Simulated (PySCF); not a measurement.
# C₆H₁₁BFN: what the fields show

Input

```
{"job": {"kind": "nmr", "xc": "PBE0", "basis": "pcSseg-1"}, "charge": 0, "multiplicity": 1}
C     -2.922334     1.313899     0.537659
C     -2.339434     0.132004     0.479402
C     -1.083366    -0.150469    -0.282185
C      0.054604    -0.584355     0.652911
F      0.287630     0.436711     1.569901
C      1.306028    -0.891131    -0.134910
C      1.657204    -2.167466    -0.272996
B      2.137453     0.267259    -0.805147
N      1.936221     1.585534    -0.457271
H     -3.819672     1.482135     1.108086
H     -2.525185     2.166793     0.011645
H     -2.750583    -0.709707     1.021844
H     -1.247782    -0.967454    -0.989241
H     -0.765999     0.733347    -0.837506
H     -0.260673    -1.443845     1.260084
H      2.516669    -2.447623    -0.857240
H      1.111868    -2.980139     0.185776
H      2.941869     0.007828    -1.618103
H      2.461998     2.351950    -0.841803
H      1.298335     1.875406     0.266057
```

Launched as:

```sh
OMP_NUM_THREADS=1 python probes_run.py task.json out
```

Geometry: GFN2-xTB.

Method: PySCF 2.14.0, PBE0/pcSseg-1, SCF density, gas phase, non-relativistic.

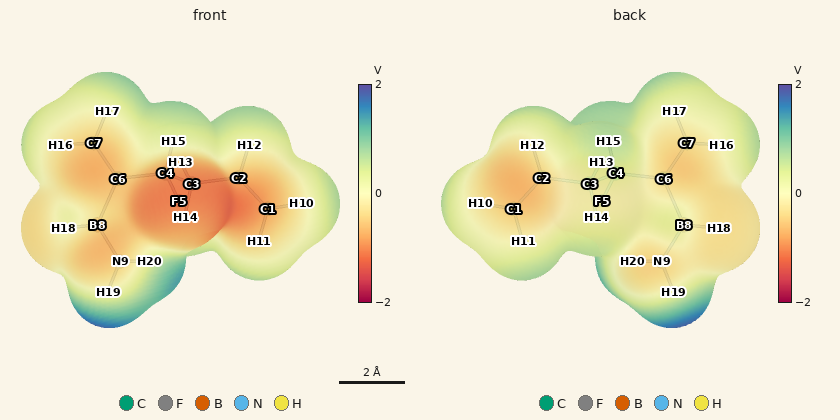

Figure 1. The molecular electrostatic potential painted on the density surface at 0.002 e/bohr³, seen from the front and from behind; red is negative and blue positive.

Question: Describe the electrostatic potential map.

Answer: The most negative region (about −1.2 V) lies over C2 and F5, the most positive (about +1.7 V) over H19.

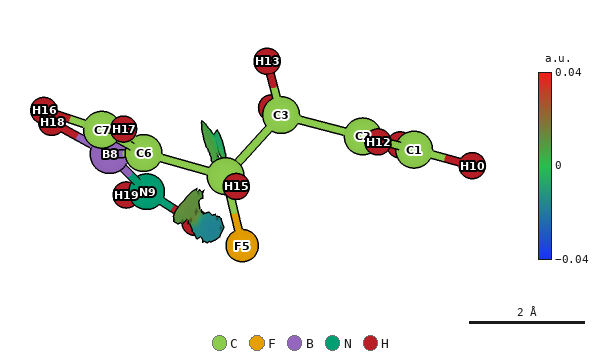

Figure 2. Non-covalent interaction (NCI) plot: the surface where the reduced density gradient is 0.4, for densities under 0.05 a.u., coloured by sign(λ₂)ρ; seen from one side.

Question: Which non-covalent interactions does the plot reveal?

Answer: H20···F5 (2.2 Å): a hydrogen bond (blue, attractive); between H14 and C3 on one side and N9 and B8 on the other: a weak contact (green); between H14 and C3 on one side and B8 and N9 on the other: a weak contact (green); near H20, F5 and N9: mostly steric crowding (olive to red).

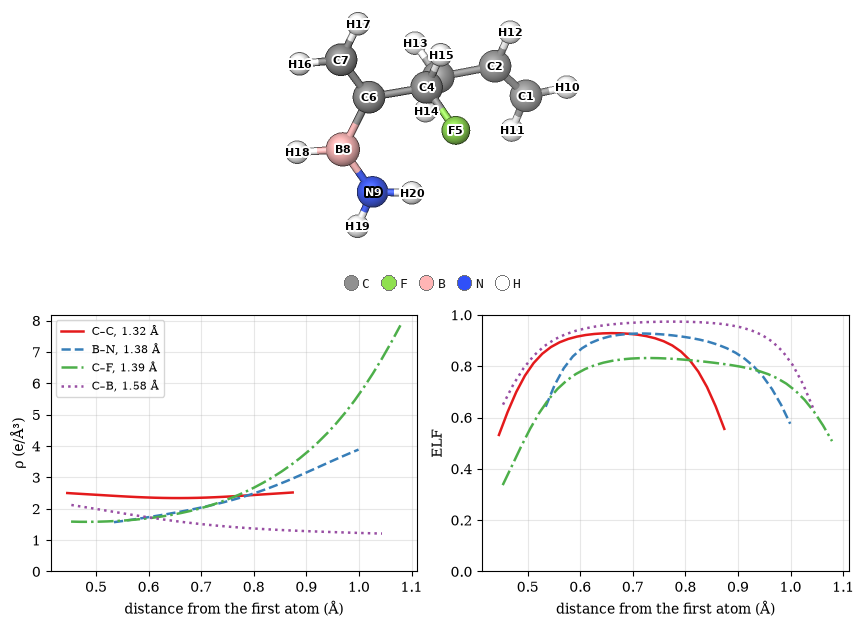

Figure 3. Electron density and electron localisation function along straight lines between neighbouring atoms. The curves leave out the atomic cores. The structure is drawn too.

Question: What can be read from the curves?

Answer: C–C (1.32 Å): ρ at the midpoint is about 2.3 e/Å³; the ELF peaks at about 0.95 between the atoms; a short, multiple covalent bond.
B–N (1.38 Å): the density is about 2 e/Å³ at the midpoint; the ELF peaks at about 0.95 between the atoms (a short, strongly polar bond).
C–F (1.39 Å): the density is about 2 e/Å³ at the midpoint, with its minimum of 1.6 e/Å³ about 0.5 Å from C; the ELF peaks at about 0.85 between the atoms, as expected for a polar covalent bond.
C–B (1.58 Å): ρ at the midpoint is about 1.4 e/Å³; the ELF peaks at about 1 between the atoms, as expected for a covalent bond.

Time and hardware: the PBE0/pcSseg-1 NMR shielding run behind this (20 atoms in its input) needed 53 s of wall time on one thread of Arm Neoverse V1, with a peak memory of 0.94 GiB. The host was shared with other jobs.
